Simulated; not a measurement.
**Run report: ReBi, single-point calculation**

System: ReBi (F-43m, 2 atoms in the cell).
Method: DFT, PBE, all-electron LAPW, scalar-relativistic, no spin polarisation.

Its volume is 0.68 times that of the source entry. It belongs to a series of runs on one base structure; here: volume scaled by 0.68, LAPW.

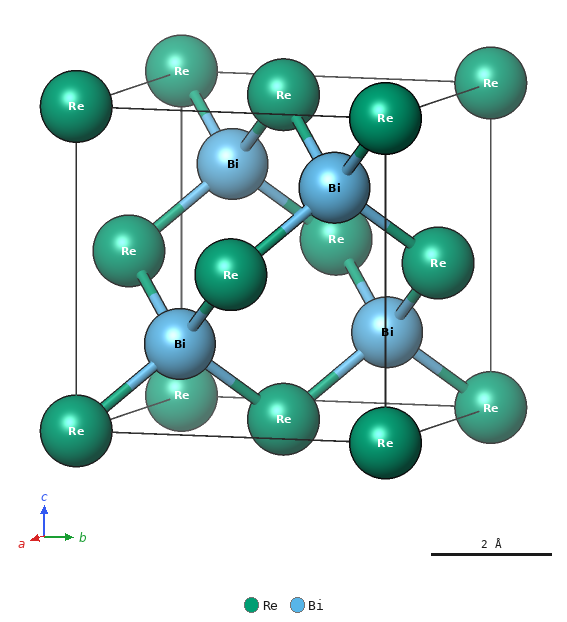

Figure 1. The input geometry (ball-and-stick view of the cell 4 times as large as that of the calculation, set on its symmetry axes, seen slightly off an axis). An atom can appear more than once, as a periodic image.

The input
```yaml
crystal:
  lattice:
    - [0.0, 2.73726302, 2.73726302]
    - [2.73726302, 0.0, 2.73726302]
    - [2.73726302, 2.73726302, 0.0]
  atoms:
    - { symbol: Re, position: [0.0, 0.0, 0.0] }
    - { symbol: Bi, position: [0.25, 0.25, 0.25] }
kpoints:
  mp_grid: { grid: [11, 11, 11] }
scf:
  occupations: { method: fermi_dirac, width: 0.1 }
hamiltonian:
  xc: pbe
  pseudopotentials: { kind: all_electron, lapw: { basis_error: 0.001 } }
output:
  forces: true
  stress: true
  eigenvalues: true
  populations: true
```

Run on 1 thread of Intel Xeon (Granite Rapids), 32 GiB of memory available, shared host.

Launch command:
```bash
dft run input.yaml --threads 1 --pin off --max-ram 2048MiB --backend cpu --events-out ev --progress --plain --runs-dir out
```

Output
```
Re: projections on atomic orbitals take those of the free atom 1s2 2s2 2p6 3s2 3p6 3d10 4s2 4p6 4d10 4f14 5s2 5p6 5d5 6s2, of charge +0.00 (hamiltonian.pseudopotentials.projection_atoms)
Bi: projections on atomic orbitals take those of the free atom 1s2 2s2 2p6 3s2 3p6 3d10 4s2 4p6 4d10 4f14 5s2 5p6 5d10 6s2 6p3, of charge +0.00 (hamiltonian.pseudopotentials.projection_atoms)
LAPW: plane waves up to 10.283 Å⁻¹, error target 1.0e-3 eV per atom; small_component_spin mean_spin; Re in spheres of 1.194 Å, 45 of its electrons in bands, Dirac shells []; Bi in spheres of 1.176 Å, 47 of its electrons in bands, Dirac shells [] (how accurate: hamiltonian.pseudopotentials.lapw.basis_error, Limitations)
Engine: dft, x86_64-unknown-linux-gnu
Pseudopotentials: kind: all_electron
Pseudopotential: Re, LAPW, valence charge 45, lapw/all_electron/scalar/gaussian/Re, Koelling and Harmon's equation, gaussian nucleus
Pseudopotential: Bi, LAPW, valence charge 47, lapw/all_electron/scalar/gaussian/Bi, Koelling and Harmon's equation, gaussian nucleus
Functional definition: PBE
  parameter kappa = 0.804
  parameter beta = 0.06672455060314922
  exchange = pbe_x(kappa = kappa, mu = beta*pi^2/3)
  correlation = pbe_c(beta = beta)
Crystal: 2 atoms, lattice volume = 41.018 Å³
Basis set: ecut = 402.89591099743967 eV, 749 PW (Γ), exchange–correlation at level 2
Bands: 56, of which v1, the nominal top of the filled ones, is band 46 counted from 1 (45 counted from 0)
Symmetry: 24 space group operations
Space group: F-43m (ITA 216), of the structure as read, at distance tolerance 3.4e-5 Å
k-points: 56 of 1331 (time reversal used)
Non-local potential: Re, projectors of the file, none
Non-local potential: Bi, projectors of the file, none
Initial density: superposition of atomic densities (chi_scale 0.1, normalization cell, long waves kept (reshape's long-wave potential 0.00 eV rms))
Initial wavefunctions: plane waves of lowest kinetic energy (no species holds an atomic orbital)
Functional: x = pbe(κ = 0.804, μ = 0.2195149727645171), c = pbe(β = 0.06672455060314922)
iter 1 solved again at ethr=2.44e-3 eV; its pass at ethr=1.00e-1 eV (dr2=2.24e0 eV) is discarded
SCF iter   1: F=—  HF=-1039852.531170 eV  |F-HF|=—  |Δ(HF+E_count)|=         —  Δρ=5.78e-2  dr2=2.25e0  ethr=2.44e-3  ⟨swp⟩=2.0  Hψ=18875  notcnv=0
preconditioner: auto → LDOS  [metal: Δε(μ)=0.177 eV  Ē_g=31.302 eV  σ=0.100 eV  W_gap=0.40  n_scr=14 (ndim 8)  ℏωp=34.8 eV  f_vac=0.173  D(μ)=1.25/eV (n_scr^D=14)  β→1.0]
iter 2 solved again at ethr=2.08e-4 eV; its pass at ethr=2.44e-3 eV (dr2=1.91e-1 eV) is discarded
SCF iter   2: F=—  HF=-1039851.866564 eV  |F-HF|=—  |Δ(HF+E_count)|=   6.65e-1  Δρ=1.71e-2  dr2=1.91e-1  ethr=2.08e-4  ⟨swp⟩=2.0  Hψ=15936  notcnv=0
SCF iter   3: F=—  HF=-1039851.806416 eV  |F-HF|=—  |Δ(HF+E_count)|=   6.01e-2  Δρ=2.26e-3  dr2=1.89e-3  ethr=2.08e-4  ⟨swp⟩=2.0  Hψ=9417  notcnv=0
SCF iter   4: F=—  HF=-1039851.807018 eV  |F-HF|=—  |Δ(HF+E_count)|=         —  Δρ=6.17e-4  dr2=1.12e-4  ethr=2.05e-6  ⟨swp⟩=3.0  Hψ=9161  notcnv=0
the basis was enlarged: its passes take 326.8 KiB over the memory plan, 1 of 1 planned eigensolver slots
SCF iter   5: F=—  HF=-1039851.806331 eV  |F-HF|=—  |Δ(HF+E_count)|=   6.87e-4  Δρ=2.56e-4  dr2=1.69e-5  ethr=1.22e-7  ⟨swp⟩=3.0  Hψ=9287  notcnv=0
SCF iter   6: F=—  HF=-1039851.806340 eV  |F-HF|=—  |Δ(HF+E_count)|=   8.19e-6  Δρ=7.27e-5  dr2=1.12e-6  ethr=1.83e-8  ⟨swp⟩=3.0  Hψ=9345  notcnv=0
SCF iter   7: F=—  HF=-1039851.806334 eV  |F-HF|=—  |Δ(HF+E_count)|=   5.42e-6  Δρ=3.11e-5  dr2=1.40e-7  ethr=1.22e-9  ⟨swp⟩=3.0  Hψ=9342  notcnv=0
SCF iter   8: F=-1039851.806335 eV  HF=-1039851.806335 eV  |F-HF|=1.99e-8  |Δ(HF+E_count)|=   4.38e-7  Δρ=6.19e-6  dr2=5.81e-9  ethr=1.52e-10  ⟨swp⟩=3.0  Hψ=9360  notcnv=0
SCF 1 converged in 8 iterations: F = -1039851.806335 eV  dr2 = 5.81e-9
```

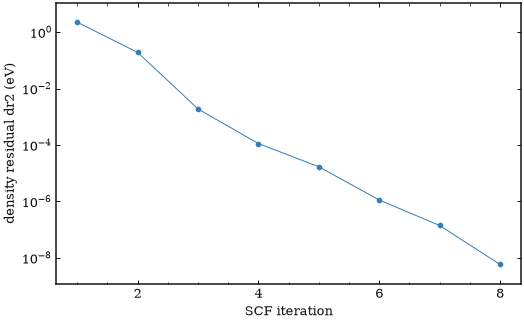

Figure 2. Convergence of the self-consistent field: density residual dr2 against the SCF iteration. The residual falls at every step.

```
SCF converged after 8 iterations
Free energy (F): -1039851.806335 eV
Harris-Foulkes:  -1039851.806335 eV  (|F-HF|=1.99e-8)
Internal energy: -1039851.727962 eV  (E = F + TS)
E sigma→0 (E₀):  -1039851.767148 eV
Entropy (-TS):   -0.078372 eV (-39.186 meV/atom)
Fermi energy:    22.821291 eV
--- Per-component energies (eV) ---
  E_band       = -11371.911052
  E_kinetic    = 1188419.251619
  E_xc         = -19860.165441
  E_electrostatic = -2208410.814140  (all electrons and nuclei)
  E_smearing   = -0.078372  (= −TS)
  E_closure    = -0.000000  (closes the sum)
  E_atoms      = -1039843.529682  (free atoms, spherical and without spin; not in F)
  Σ components = -1039851.806335   (vs F -1039851.806335, Δ=0.00e0)
  Basis errors (estimates in eV, not in F): energy 4.3e-4 per atom: plane waves 3.9e-4 (2.3e-4 summed), levels above the bands 9.5e-58, relativity 6.3e-8, radial functions 3.9e-5, core shells 8.9e-7; eigenvalues (radial functions only) 1.2e-6; not estimated: angular momenta, meshes, grids; target (lapw.basis_error) 1.0e-3; muffin-tin radii Re 1.194 Å, Bi 1.176 Å
--- Forces (eV/Å), atoms counted from 1 ---
  atom   1  Re     0.00000000    -0.00000000     0.00000000
  atom   2  Bi    -0.00000000     0.00000000     0.00000000
  max |Σ_I F_I| component: 2.78e-16 eV/Å
--- Stress (GPa, compression-positive) ---
       74.623757      -0.000000       0.000000
       -0.000000      74.623757      -0.000000
        0.000000      -0.000000      74.623757
  P = ⅓ Tr σ = 74.6238 GPa (746.238 kbar)
--- Band table (eV; the first three rows and the last of 56) ---
  k-point 0: bands = ["-417.1398", "-417.1398", "-417.1398", "-401.7753", "-401.7753", "-401.7753", "-401.7668", "-401.7668", "-225.5319", "-225.5319", "-225.5319", "-225.4951", "-225.4951", "-130.0023", "-124.9767", "-124.9707", "-124.9707", "-124.9707", "-124.9663", "-124.9663", "-124.9663", "-68.3193", "-68.3193", "-68.3193", "-55.9226", "-18.1553", "-18.1553", "-18.1553", "-12.9782", "-12.9412", "-12.9412", "-12.9412", "-12.9177", "-12.9177", "-12.9177", "0.0677", "0.0677", "0.0677", "0.0789", "0.0789", "9.1548", "19.0870", "19.0870", "19.0870", "22.4061", "22.4061", "27.0655", "30.9289", "30.9289", "30.9289", "32.5976", "32.5976", "32.5976", "32.9659", "35.4870", "35.4870"]
  k-point 1: bands = ["-417.1398", "-417.1398", "-417.1398", "-401.7753", "-401.7753", "-401.7753", "-401.7668", "-401.7668", "-225.5319", "-225.5319", "-225.5319", "-225.4951", "-225.4951", "-130.0023", "-124.9767", "-124.9707", "-124.9707", "-124.9707", "-124.9663", "-124.9663", "-124.9663", "-68.3194", "-68.3193", "-68.3193", "-55.9224", "-18.1570", "-18.1551", "-18.1551", "-12.9782", "-12.9413", "-12.9413", "-12.9412", "-12.9178", "-12.9177", "-12.9177", "0.0521", "0.0521", "0.0566", "0.0941", "0.0941", "9.2718", "18.8957", "19.1412", "19.1412", "22.3552", "22.3552", "27.3665", "29.8419", "30.8934", "30.8934", "31.7608", "32.3984", "32.3984", "33.9189", "35.6921", "35.6921"]
  k-point 2: bands = ["-417.1398", "-417.1398", "-417.1398", "-401.7753", "-401.7753", "-401.7753", "-401.7668", "-401.7668", "-225.5319", "-225.5319", "-225.5319", "-225.4951", "-225.4951", "-130.0023", "-124.9767", "-124.9707", "-124.9707", "-124.9707", "-124.9663", "-124.9663", "-124.9663", "-68.3196", "-68.3193", "-68.3193", "-55.9218", "-18.1613", "-18.1544", "-18.1544", "-12.9782", "-12.9415", "-12.9415", "-12.9412", "-12.9180", "-12.9177", "-12.9177", "0.0267", "0.0368", "0.0368", "0.1087", "0.1087", "9.6020", "18.4516", "19.2775", "19.2775", "22.2609", "22.2609", "27.3170", "28.5055", "30.3288", "30.3288", "31.2721", "32.5219", "32.5219", "34.7754", "36.0743", "36.0743"]
  k-point 55: bands = ["-417.1398", "-417.1398", "-417.1398", "-401.7753", "-401.7753", "-401.7753", "-401.7668", "-401.7668", "-225.5319", "-225.5319", "-225.5319", "-225.4951", "-225.4951", "-130.0023", "-124.9767", "-124.9707", "-124.9707", "-124.9707", "-124.9663", "-124.9663", "-124.9663", "-68.3205", "-68.3196", "-68.3195", "-55.9192", "-18.1729", "-18.1611", "-18.1504", "-12.9785", "-12.9427", "-12.9423", "-12.9418", "-12.9184", "-12.9182", "-12.9178", "-0.0547", "-0.0401", "-0.0174", "0.1320", "0.1421", "11.5977", "18.0082", "18.6250", "20.9815", "21.2083", "22.6260", "22.9771", "23.9479", "25.5335", "32.1273", "33.5655", "33.8412", "34.8807", "37.6675", "39.1198", "39.9536"]
--- Löwdin populations: 2 sites ---
  site symbol       q [e]
     0     Re     75.2655
     1     Bi     82.5972
  spilling = 0.000869 (of n_electrons = 158.000000)
```

File populations.tsv
```
# site	symbol	l	j	q
# orbitals = lowdin
# n_electrons = 158.000000
# spilling = 0.000869
# projection_atom_Re: 1s2 2s2 2p6 3s2 3p6 3d10 4s2 4p6 4d10 4f14 5s2 5p6 5d5 6s2
# projection_atom_Bi: 1s2 2s2 2p6 3s2 3p6 3d10 4s2 4p6 4d10 4f14 5s2 5p6 5d10 6s2 6p3
0	Re	0_1S	-	1.999999
0	Re	0_2S	-	1.999966
0	Re	0_3S	-	1.999573
0	Re	0_4S	-	1.995718
0	Re	0_5S	-	1.940623
0	Re	0_6S	-	0.628507
0	Re	1_2P	-	6.000000
0	Re	1_3P	-	5.999995
0	Re	1_4P	-	5.999671
0	Re	1_5P	-	5.960939
0	Re	2_3D	-	10.000000
0	Re	2_4D	-	9.999941
0	Re	2_5D	-	6.741011
0	Re	3_4F	-	13.999546
1	Bi	0_1S	-	2.000000
1	Bi	0_2S	-	1.999984
1	Bi	0_3S	-	1.999801
1	Bi	0_4S	-	1.998141
1	Bi	0_5S	-	1.979209
1	Bi	0_6S	-	1.504240
1	Bi	1_2P	-	6.000000
1	Bi	1_3P	-	5.999996
1	Bi	1_4P	-	5.999799
1	Bi	1_5P	-	5.986032
1	Bi	1_6P	-	3.162109
1	Bi	2_3D	-	10.000000
1	Bi	2_4D	-	9.999990
1	Bi	2_5D	-	9.967875
1	Bi	3_4F	-	13.999992
```

Key numbers

| quantity | value |
| --- | --- |
| outcome | converged |
| space group (tolerance 0.01 Å) | F-43m (216) |
| electrons in bands (core shells apart) | 92 |
| free energy | −1039851.8063 eV |
| Fermi energy | 22.821 eV |
| pressure | 74.62 GPa |
| largest force (length of the vector) | under 0.001 eV/Å |
| wall time | 44 s |
| peak memory | 0.58 GiB |

Remarks

Spin–orbit coupling is left out, which matters for Bi and Re. The cell is under a pressure of 75 GPa at this level, so it is not at its equilibrium volume.
